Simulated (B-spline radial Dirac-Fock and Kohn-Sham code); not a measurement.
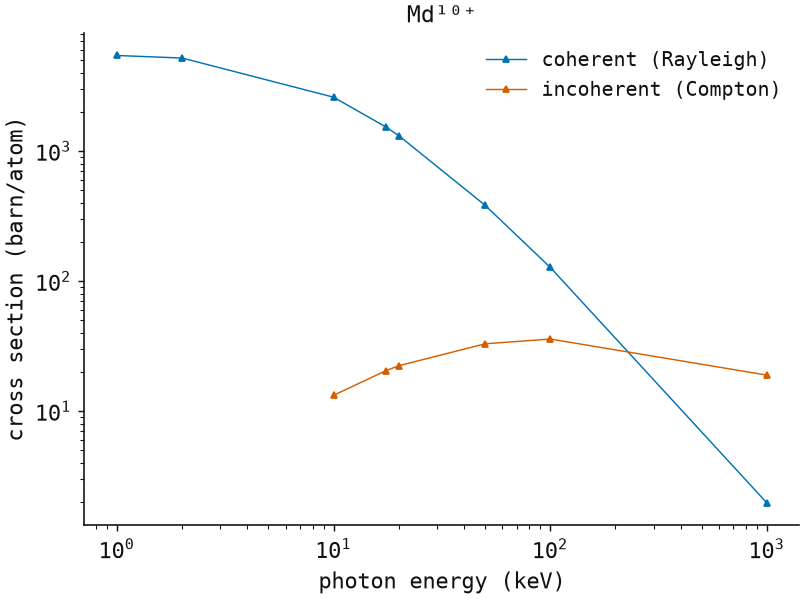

Coherent and incoherent photon scattering cross sections against photon energy, computed at the marked points and joined by straight lines. The figure is for Md¹⁰⁺ in the configuration [Rn] 5f5. Computed with a radial B-spline solver: Thomson × f² and Klein–Nishina × S on Dirac–Fock densities, without anomalous dispersion.

> What are the two cross sections at 1.000 MeV?

Coherent 1.97 b, incoherent 18.9 b.

> Where does Compton scattering overtake Rayleigh scattering?

Between 100 keV and 1.00 MeV.
